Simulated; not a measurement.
```yaml
atoms:
  - { symbol: Cu, position_ang: [0.9959, 1.1587, 0.6728] }
  - { symbol: N, position_ang: [1.3020, 1.5276, 2.4089] }
  - { symbol: C, position_ang: [1.2107, 1.4259, 3.6318] }
  - { symbol: C, position_ang: [0.3780, 0.4454, 4.4445] }
  - { symbol: H, position_ang: [-0.3391, 0.9878, 5.1005] }
  - { symbol: H, position_ang: [1.0248, -0.1531, 5.1242] }
  - { symbol: H, position_ang: [-0.1975, -0.2555, 3.7815] }
  - { symbol: O, position_ang: [0.7909, 0.9112, -1.1454] }
  - { symbol: C, position_ang: [-0.0564, -0.0703, -1.6325] }
  - { symbol: C, position_ang: [-1.5172, 0.1752, -1.1726] }
  - { symbol: C, position_ang: [0.0029, -0.0190, -3.1797] }
  - { symbol: C, position_ang: [0.3863, -1.4777, -1.1540] }
  - { symbol: H, position_ang: [-2.2442, -0.5644, -1.5805] }
  - { symbol: H, position_ang: [-1.5497, 0.1391, -0.0620] }
  - { symbol: H, position_ang: [-1.8314, 1.1942, -1.4814] }
  - { symbol: H, position_ang: [-0.3019, 0.9913, -3.5239] }
  - { symbol: H, position_ang: [-0.6495, -0.7764, -3.6678] }
  - { symbol: H, position_ang: [1.0499, -0.1817, -3.5104] }
  - { symbol: H, position_ang: [0.3436, -1.5041, -0.0434] }
  - { symbol: H, position_ang: [1.4423, -1.6493, -1.4501] }
  - { symbol: H, position_ang: [-0.2403, -2.3049, -1.5604] }
```

Geometry: PBE-D4/def2-SVP; the highest occupied orbital lies above zero, a sign that basis and functional describe the outermost electron poorly.

Method: UKS PBE0-D4/def2-TZVP.

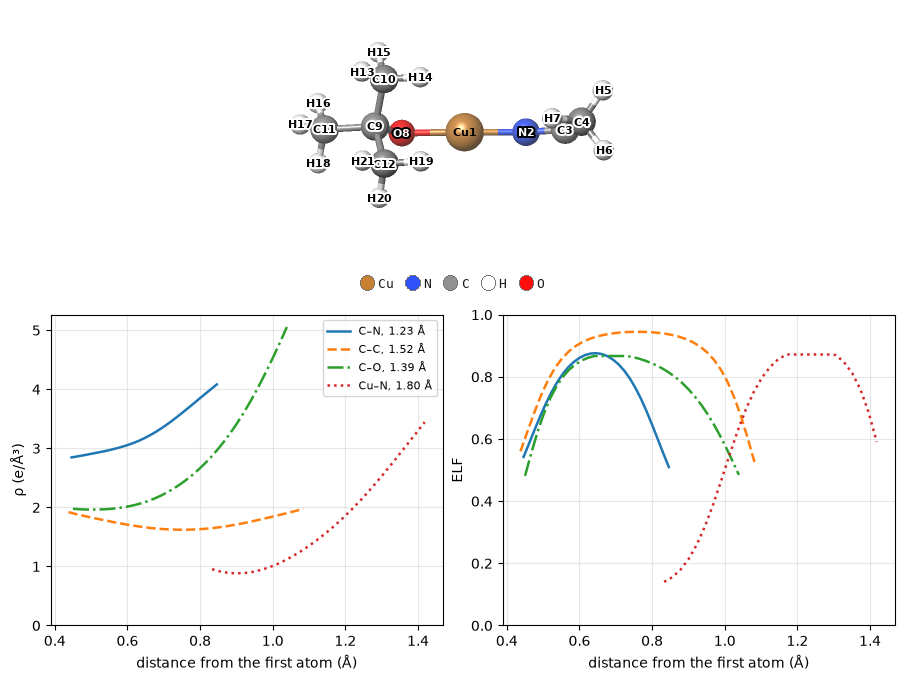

C6H12CuNO (charge −1, doublet). Total electron density and ELF along straight lines between neighbouring atoms. The curves leave out the atomic cores. The structure is drawn too.

Q: What can be read from the curves?

A: C–N (1.23 Å): the density is about 3.1 e/Å³ at the midpoint; the ELF peaks at about 0.90 between the atoms (a multiple bond).
C–C (1.52 Å): the density is about 1.6 e/Å³ at the midpoint; the ELF peaks at about 0.95 between the atoms; a shared electron pair.
C–O (1.39 Å): ρ at the midpoint is about 2.2 e/Å³, with its minimum of 2 e/Å³ about 0.5 Å from C; the ELF peaks at about 0.85 between the atoms, as expected for a polar covalent bond.
Cu–N (1.80 Å): ρ at the midpoint is about 0.88 e/Å³; the ELF peaks at about 0.85 in the valence shell of N, 0.6 Å from its nucleus, and is about 0.20 at the midpoint.

Time and hardware: the PBE0-D4/def2-TZVP single point behind this (21 atoms in its input) took 40 s (wall time) on 4 threads of Arm Neoverse V1. Command: `dft run in.yaml --threads 4 --pin off --events-out ev --progress --plain --max-ram 6963MiB`. The host was shared, so the time is rough. The program was a development build.
